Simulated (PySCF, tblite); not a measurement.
# C3H11GeSi radical: geometry, infrared bands and EPR parameters

Wanted: the infrared bands and EPR parameters of C3H11GeSi radical (`[CH2][C@H]([SiH3])[GeH2][CH3]`), by calculation.

Programs: tblite 0.8.0 and PySCF 2.14.0, with density-fitted response routines of our own. Each step states its level of theory. These are calculated values for one molecule in the gas phase, unless marked as measured. Atoms are numbered from 0 throughout.

## 1. The starting structure

16 atoms, charge 0, multiplicity 2; geometry from: force field or distance geometry start.

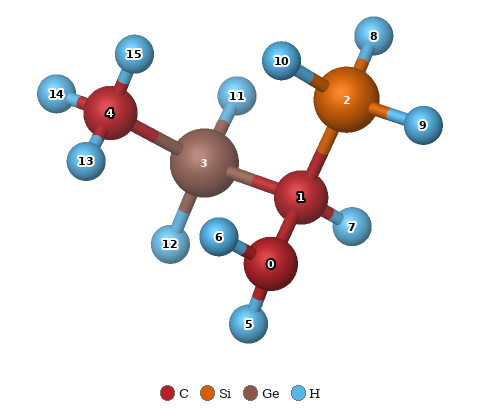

The starting geometry (carbon red, silicon orange, germanium brown, hydrogen blue), atoms numbered.

## 2. Geometry optimisation with GFN2-xTB

Job settings and geometry (Å):

```
{"job": {"kind": "relax", "xc": "GFN2-xTB", "basis": "xTB"}, "charge": 0, "multiplicity": 2}
C     -0.752400    -1.340300    -1.229900
C     -0.985300    -0.606200     0.079800
Si    -1.686600     1.085700    -0.219800
Ge     0.694100    -0.444800     1.069800
C      2.023800     0.517800     0.049900
H     -0.409600    -2.373800    -1.048400
H     -0.029300    -0.796000    -1.873000
H     -1.696700    -1.181000     0.709400
H     -1.875600     1.782700     1.059700
H     -2.999100     0.954000    -0.894100
H     -0.785700     1.861800    -1.078400
H      0.429800     0.296500     2.409600
H      1.229000    -1.869500     1.402100
H      2.226200    -0.019000    -0.909900
H      2.961700     0.600000     0.628800
H      1.648000     1.540800    -0.167100
```

Command:

```bash
OMP_NUM_THREADS=1 python probes_run.py task.json out
```

This one command runs all jobs of the session in turn.

Standard output:

```text
step      E/eV     max force
  0    -423.58449    2.424
  1    -423.77478    1.496
  2    -423.85983    0.657
  3    -423.88855    0.528
  4    -423.92751    0.412
  5    -423.94212    0.400
  6    -423.95243    0.318
  7    -423.96014    0.223
  8    -423.96739    0.333
  9    -423.97560    0.326
 10    -423.98291    0.275
 11    -423.98822    0.171
 12    -423.99211    0.150
 13    -423.99580    0.212
 14    -424.00025    0.199
 15    -424.00468    0.171
 16    -424.00767    0.118
 17    -424.00937    0.112
 18    -424.01066    0.109
 19    -424.01195    0.092
 20    -424.01325    0.099
 21    -424.01468    0.099
 22    -424.01650    0.147
 23    -424.01889    0.168
 24    -424.02170    0.173
 25    -424.02454    0.130
 26    -424.02707    0.164
 27    -424.02902    0.214
 28    -424.03093    0.122
 29    -424.03247    0.106
 30    -424.03360    0.107
 31    -424.03512    0.150
 32    -424.03678    0.144
 33    -424.03831    0.080
 34    -424.03934    0.094
 35    -424.04011    0.088
 36    -424.04102    0.077
 37    -424.04202    0.082
 38    -424.04270    0.054
 39    -424.04299    0.091
 40    -424.04330    0.053
 41    -424.04356    0.040
 42    -424.04426    0.048
 43    -424.04464    0.052
 44    -424.04497    0.042
 45    -424.04519    0.036
 46    -424.04546    0.041
 47    -424.04575    0.040
 48    -424.04601    0.036
 49    -424.04619    0.034
 50    -424.04633    0.030
 51    -424.04650    0.037
 52    -424.04668    0.036
 53    -424.04683    0.027
 54    -424.04693    0.034
 55    -424.04702    0.025
 56    -424.04714    0.031
 57    -424.04729    0.031
 58    -424.04740    0.020
 59    -424.04746    0.024
 60    -424.04751    0.023
 61    -424.04757    0.024
 62    -424.04763    0.021
 63    -424.04768    0.014
 64    -424.04771    0.015
 65    -424.04774    0.015
 66    -424.04778    0.018
 67    -424.04786    0.022
 68    -424.04794    0.018
 69    -424.04798    0.016
 70    -424.04801    0.015
 71    -424.04803    0.015
 72    -424.04807    0.013
 73    -424.04810    0.012
 74    -424.04813    0.013
 75    -424.04815    0.011
 76    -424.04817    0.009
```

Step by step: (not every step is listed)

| step | energy from step 0 (eV) | largest force (eV/Å) |
| --- | --- | --- |
| 0 | 0.0000 | 2.4241 |
| 1 | -0.1903 | 1.4956 |
| 2 | -0.2753 | 0.6569 |
| 3 | -0.3041 | 0.5283 |
| 4 | -0.3430 | 0.4116 |
| 5 | -0.3576 | 0.4005 |
| 6 | -0.3679 | 0.3179 |
| 7 | -0.3757 | 0.2231 |
| 8 | -0.3829 | 0.3335 |
| 14 | -0.4158 | 0.1986 |
| 20 | -0.4288 | 0.0988 |
| 26 | -0.4426 | 0.1637 |
| 32 | -0.4523 | 0.1438 |
| 38 | -0.4582 | 0.0535 |
| 44 | -0.4605 | 0.0418 |
| 50 | -0.4618 | 0.0298 |
| 56 | -0.4626 | 0.0308 |
| 62 | -0.4631 | 0.0213 |
| 68 | -0.4634 | 0.0175 |
| 71 | -0.4635 | 0.0146 |
| 72 | -0.4636 | 0.0133 |
| 73 | -0.4636 | 0.0122 |
| 74 | -0.4636 | 0.0126 |
| 75 | -0.4637 | 0.0114 |
| 76 | -0.4637 | 0.0092 |

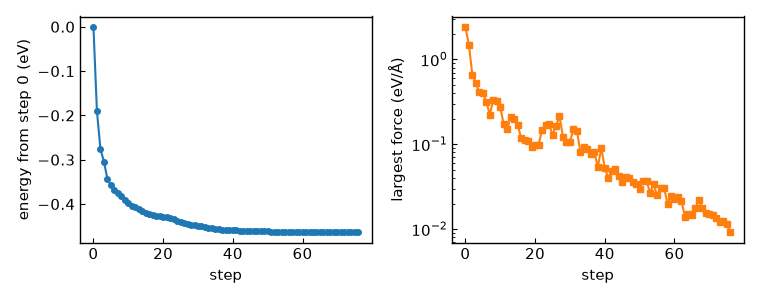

Energy and force, step by step.

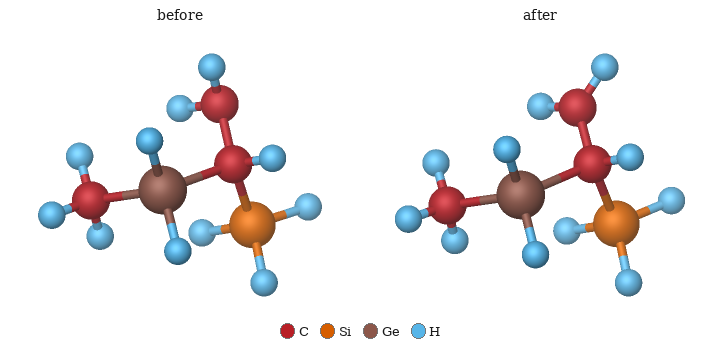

The geometry before (left) and after (right).

Distances of close pairs at the start and the end, largest changes first:

| bond | before (Å) | after (Å) | change (Å) |
| --- | --- | --- | --- |
| C0–C1 | 1.519 | 1.450 | -0.070 |
| C1–Si2 | 1.856 | 1.921 | +0.065 |
| C1–Ge3 | 1.956 | 2.009 | +0.052 |
| Ge3–H12 | 1.558 | 1.515 | -0.043 |
| Ge3–H11 | 1.554 | 1.517 | -0.037 |
| C0–H6 | 1.110 | 1.075 | -0.036 |
| Ge3–C4 | 1.933 | 1.968 | +0.035 |
| C4–H13 | 1.118 | 1.087 | -0.031 |

The end geometry stands in the next job.

## 3. Vibrational analysis with GFN2-xTB

Job settings and geometry (Å):

```
{"job": {"kind": "ir", "xc": "GFN2-xTB", "basis": "xTB"}, "charge": 0, "multiplicity": 2}
C     -0.665021    -1.332456    -1.155683
C     -0.924236    -0.664182     0.104595
Si    -1.741273     1.035349    -0.261393
Ge     0.772994    -0.405155     1.146904
C      2.134303     0.570254     0.113897
H     -1.186543    -2.226495    -1.440604
H     -0.001128    -0.890503    -1.875800
H     -1.603282    -1.254001     0.722200
H     -1.953054     1.777788     0.985381
H     -3.018436     0.763566    -0.919948
H     -0.863872     1.804798    -1.146531
H      0.516478     0.316797     2.456139
H      1.320030    -1.766165     1.525510
H      2.338051     0.061051    -0.824410
H      3.066500     0.638203     0.668611
H      1.800891     1.580097    -0.110280
```

Standard output:

```text
mode    cm-1     km/mol
  1      46.0      0.32
  2     115.0      0.81
  3     119.9      0.29
  4     133.7      1.12
  5     150.0      0.17
  6     158.0      0.35
  7     240.2     15.78
  8     276.6      1.94
  9     399.8     44.62
 10     441.9      6.13
 11     456.6     37.43
 12     524.9     38.89
 13     565.0      5.24
 14     577.6     24.13
 15     591.0     25.66
 16     650.3    298.29
 17     712.7     70.86
 18     766.9    159.31
 19     775.4    460.24
 20     785.3    140.93
 21     802.6    218.74
 22     820.4    108.00
 23     834.4    156.75
 24     947.5     15.35
 25    1054.2     23.18
 26    1153.5      3.88
 27    1236.4      3.37
 28    1326.1      7.12
 29    1421.9      0.53
 30    1461.7      0.27
 31    1464.8      0.40
 32    1846.6    342.80
 33    1926.1    556.16
 34    2225.9    313.83
 35    2245.1    248.76
 36    2271.2    321.14
 37    2941.4     47.97
 38    3015.3     36.33
 39    3017.3     28.22
 40    3018.4      7.74
 41    3109.0     23.14
 42    3143.9     49.00
```

The strongest bands and the atoms that carry them (share of the mass-weighted mode):

| cm⁻¹ | km/mol | atoms |
| --- | --- | --- |
| 650 | 298.3 | H12 34 %, H11 21 %, C1 12 % |
| 775 | 460.2 | H9 25 %, H8 24 %, H10 21 % |
| 803 | 218.7 | H14 29 %, C4 12 %, H12 10 % |
| 1847 | 342.8 | H11 64 %, H12 35 % |
| 1926 | 556.2 | H12 63 %, H11 35 % |
| 2226 | 313.8 | H8 95 % |
| 2245 | 248.8 | H10 96 % |
| 2271 | 321.1 | H9 97 % |

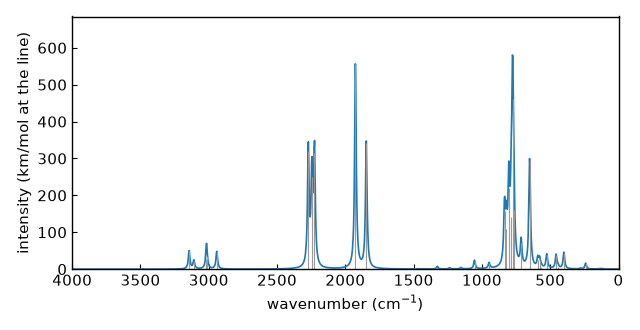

The infrared spectrum from these modes, unscaled. Lines are broadened to a width of 14 cm⁻¹ (Lorentzian).

## 4. EPR parameters: B3LYP/def2-TZVP-core+pcH-1

The job, as its differences from that of step 3:

```diff
@@ -1,2 +1,2 @@
-{"job": {"kind": "ir", "xc": "GFN2-xTB", "basis": "xTB"}, "charge": 0, "multiplicity": 2}
+{"job": {"kind": "epr", "basis": "pcH-1"}, "charge": 0, "multiplicity": 2}
 C     -0.665021    -1.332456    -1.155683
```

With the program's defaults for keys left out, this is: UKS B3LYP, def2-TZVP-core on Ge, pcH-1 on C H Si, non-relativistic, mean-field spin-orbit, GIAO.

Standard output:

```text
UKS, coarse grid
  cycle   1  E = -2487.34928708  |g| = 1.35e+00
  cycle   2  E = -2487.26882588  |g| = 9.59e-01
  cycle   3  E = -2487.42432022  |g| = 3.83e-01
  cycle   4  E = -2487.46291607  |g| = 4.09e-02
  cycle   5  E = -2487.46368813  |g| = 1.77e-02
  cycle   6  E = -2487.46383557  |g| = 3.54e-03
  cycle   7  E = -2487.46384277  |g| = 1.39e-03
  cycle   8  E = -2487.46384458  |g| = 7.41e-04
UKS, final grid
  cycle   1  E = -2487.46376800  |g| = 6.83e-04
  cycle   2  E = -2487.46376789  |g| = 8.89e-04
  cycle   3  E = -2487.46376819  |g| = 6.20e-05
  cycle   4  E = -2487.46376819  |g| = 4.05e-05
  cycle   5  E = -2487.46376819  |g| = 1.53e-05
E = -2487.46376819 Eh   <S^2> = 0.7541 (exact 0.7500)
g shifts (ppm)      1          2          3
  rmc          -150       -150       -150
  gc             17         15         16
  oz_so       -1015        312       1427
  total       -1148        177       1294
hyperfine (MHz)  atom isotope    a_iso     a_fc   dipolar eigenvalues
    0   13C      80.11      80.26    -74.31    -73.43    147.74
    1   13C     -27.34     -27.33     -5.04     -0.29      5.32
    2  29Si    -129.46    -129.59    -17.64      7.94      9.70
    3  73Ge     -51.64     -52.05     -7.43      3.50      3.93
    4   13C      -1.38      -1.39     -0.47     -0.16      0.63
    5    1H     -59.71     -59.72    -36.12      0.57     35.55
    6    1H     -57.95     -57.95    -35.82      0.40     35.42
    7    1H       1.42       1.42     -4.01     -2.71      6.73
    8    1H      30.03      30.03     -2.01     -1.03      3.04
    9    1H      -3.82      -3.82     -3.28     -1.52      4.80
   10    1H      -2.85      -2.85     -2.68     -1.65      4.33
   11    1H      27.02      27.01     -1.67     -0.65      2.32
   12    1H       0.42       0.42     -2.62     -1.48      4.09
   13    1H      -0.26      -0.26     -1.91     -1.69      3.60
   14    1H       1.21       1.21     -0.92     -0.57      1.49
   15    1H       0.60       0.59     -1.15     -0.97      2.12
```

Wall time 2.4 min (1 thread of Arm Neoverse V2, shared host); peak memory 1.3 GiB.

Principal g values 2.00117, 2.00250, 2.00361; g(iso) = 2.00243, against 2.00232 for a free electron.

Hyperfine couplings; where a row names several nuclei, a(iso) is their mean (it holds for fast rotation or exchange) and the dipolar term the largest among them:

| nuclei | isotope | a(iso) (MHz) | a(iso) (G, at g = 2.0023) | largest dipolar term (MHz) |
| --- | --- | --- | --- | --- |
| Si2 | 29Si | -129.5 | -46.2 | -17.6 |
| C0 | 13C | 80.1 | 28.6 | 147.7 |
| H5, H6 | 1H | -58.8 | -21.0 | -36.1 |
| Ge3 | 73Ge | -51.6 | -18.4 | -7.4 |
| C1 | 13C | -27.3 | -9.8 | 5.3 |
| H11 | 1H | 27.0 | 9.6 | 2.3 |
| H8, H9, H10 | 1H | 7.8 | 2.8 | 4.8 |
| H7 | 1H | 1.4 | 0.5 | 6.7 |
| C4 | 13C | -1.4 | -0.5 | 0.6 |
| H13, H14, H15 | 1H | 0.5 | 0.2 | 3.6 |
| H12 | 1H | 0.4 | 0.2 | 4.1 |

Mulliken spin populations:

C0 0.98; C1 -0.07; Si2 0.06; Ge3 0.06; C4 0.00; H5 -0.04; H6 -0.04; H7 0.00; H8 0.02; H9 0.00; H10 0.00; H11 0.02; H12 0.00; H13 0.00; H14 0.00; H15 0.00

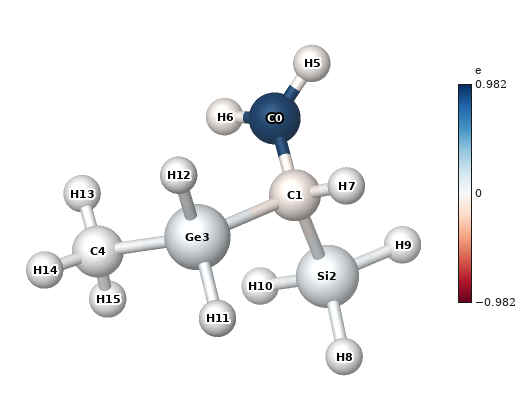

Mulliken spin populations, as colours on the atoms.

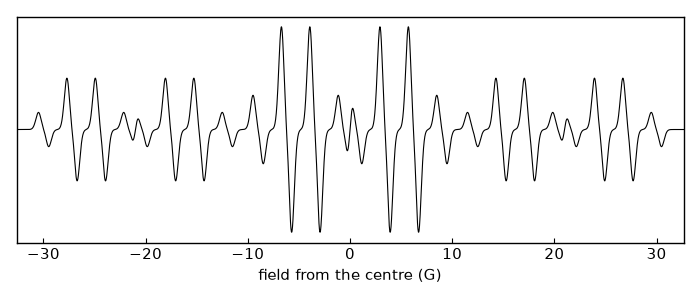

First-order isotropic spectrum (first derivative, main isotopes with spin only, couplings over 0.8 MHz, Gaussian width 0.3 G; couplings of the frozen geometry, rotation of groups not averaged beyond the rows shown).

Orbitals, density, ELF and potential are computed afterwards from the orbital file.

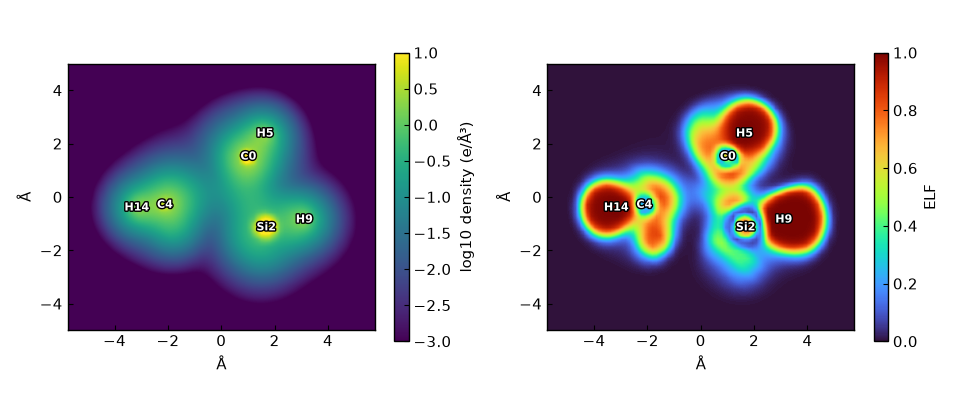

Density (left) and ELF (right) in a plane through or near 6 of the atoms.

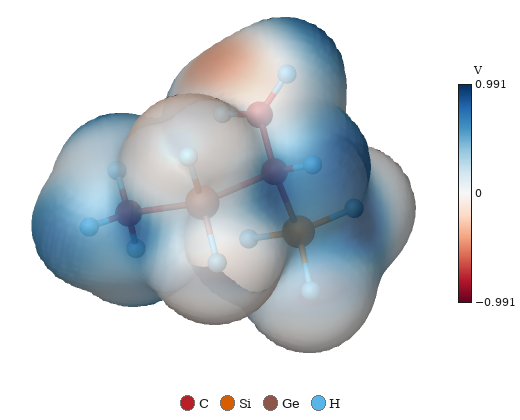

The potential that a unit positive charge feels on the 0.002 e/bohr³ surface, from -0.28 to 0.99 V.

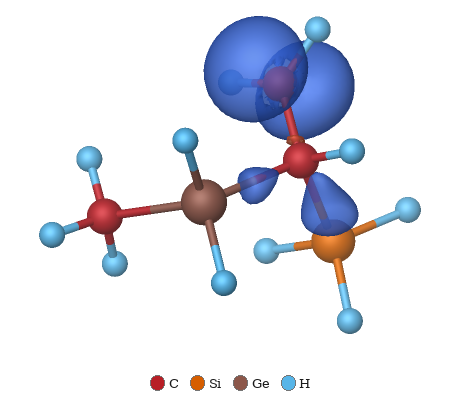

Spin density at ±0.04 e/Å³ (alpha excess blue, beta excess red).

## 5. Summary of results

```
                                                                  quantity                    value
                                 strongest single infrared mode (GFN2-xTB)    1926 cm⁻¹, 556 km/mol
                                              zero-point energy (GFN2-xTB)            71.2 kcal/mol
                                                            g(iso) (B3LYP)                  2.00243
                                                                      ⟨S²⟩       0.754 (exact 0.75)
                                        largest a(iso) (averaged by class)  29Si on Si2, -129.5 MHz
potential on the surface of density 0.002 e/bohr³, 1st and 99th percentile       -0.28 V and 0.99 V
```

In words: The optimisation took 76 steps and gained 0.464 eV; among the close pairs (by a distance rule), C0–C1 changed most, from 1.519 to 1.450 Å. No mode is imaginary among the 42: a minimum at this level. The strongest single mode, at 1926 cm⁻¹, moves mainly H12 and H11. Unscaled tight-binding wavenumbers are off by several per cent, some by more. Its intensities can rank the bands wrongly. C0 carries the largest spin population, 0.98 e. The isotropic g lies 0.1 ppt above the free-electron value. The hyperfine terms hold no scalar relativity, which the heavier nuclei need. These values are for one conformer; the search (at its own cheap level) found 2 more, at 0.02, 0.12 kcal/mol (those within 0.05 may be mirror or relabelled copies), and measured spectra average over such forms.
